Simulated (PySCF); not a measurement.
**C$_{2}$H$_{10}$BN$_{3}$Si: density, localisation and related maps**

The calculation's input:

```
{"job": {"kind": "nmr", "xc": "PBE0", "basis": "pcSseg-1"}, "charge": 0, "multiplicity": 1}
N      2.573224    -0.518223     1.056972
Si     1.308739    -0.095180    -0.035245
N      0.176928    -1.418791    -0.069915
B     -1.199170    -1.325005     0.093843
C     -1.854022     0.090809     0.405030
C     -1.047768     1.311321    -0.038148
N      0.322592     1.228603     0.444941
H      2.318677    -0.792310     1.992526
H      3.381572     0.078676     1.087655
H      1.958069     0.006191    -1.351643
H      0.585428    -2.326132    -0.230646
H     -1.865758    -2.294237     0.059372
H     -2.855853     0.172454    -0.022368
H     -1.983959     0.148647     1.490251
H     -1.076567     1.383826    -1.135547
H     -1.500993     2.223628     0.365468
H      0.751860     2.137752     0.527007
```

Command:

```sh
OMP_NUM_THREADS=1 python probes_run.py task.json out
```

Geometry: GFN2-xTB.

All numbers below come from PBE0/pcSseg-1, SCF density, gas phase, non-relativistic in PySCF.

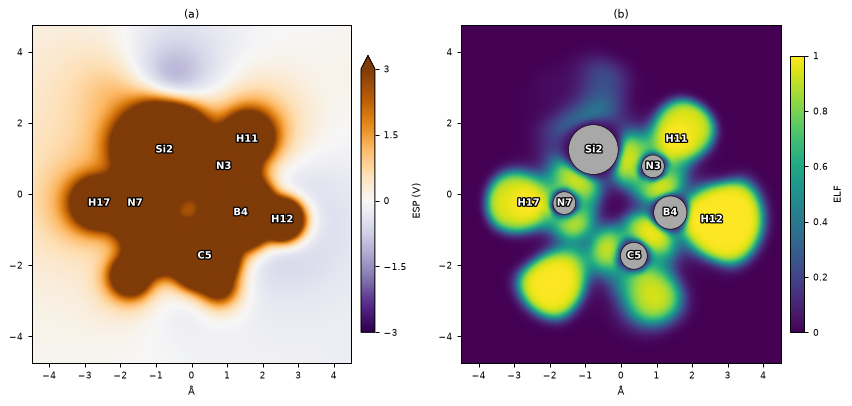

Figure 1. (a) electrostatic potential; (b) electron localisation function on the plane of atoms N3, B4 and C5. Grey discs cover the atomic cores in the ELF map.

Q: Interpret the plot.

A:
- Atoms in the plane: Si, N, B, C and H.
- B–N (1.39 Å): the ELF peaks at about 0.90 between the atoms: a polar covalent bond.
- C–B (1.59 Å): the ELF peaks at about 1 between the atoms (a shared electron pair).
- Si–N (1.72 Å): the ELF peaks at about 0.90 between the atoms: a shared but strongly polarised pair.
- N–H (1.01 Å): the ELF climbs to about 1 towards the hydrogen, as it does in any bond to H (an ordinary covalent bond to hydrogen).
- In this plane, outside the dense part of the molecule, the potential is most negative (−1.0 V) near N1, which lies off the plane.

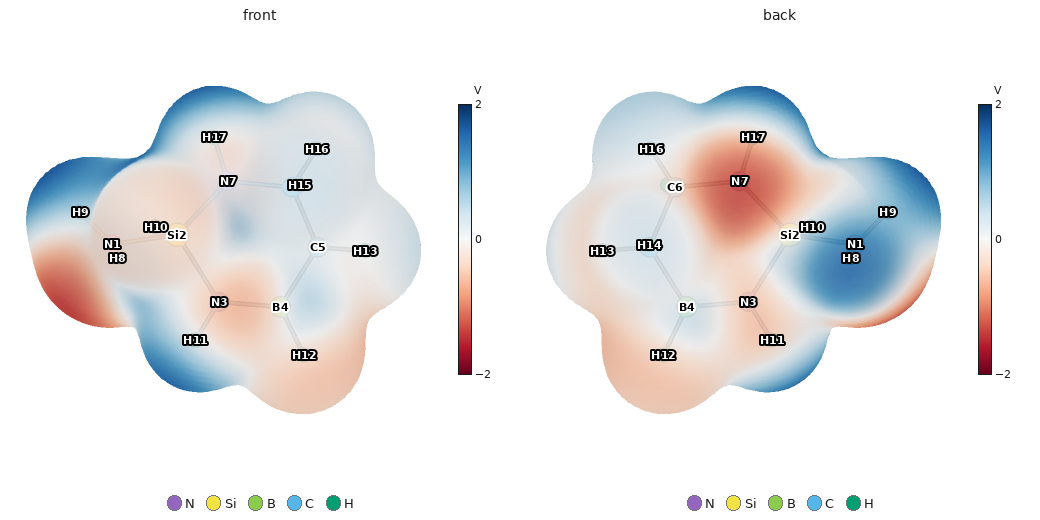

Figure 2. The molecular electrostatic potential painted on the density surface at 0.002 e/bohr³, seen from the front and from behind; red is negative and blue positive.

Q: Where is the surface potential most negative and most positive?

A: The most negative region (about −1.3 V) lies over N1 and N7, the most positive (about +1.6 V) over H9 and H17.

Q: How polar is the molecule by this calculation?

A: Its dipole moment is 1.99 D.

Cost: the PBE0/pcSseg-1 NMR shielding run behind this (17 atoms in its input) took 56 s (wall time) on one thread of Arm Neoverse N1, with a peak memory of 0.8 GiB. The host was shared, so the time is rough.
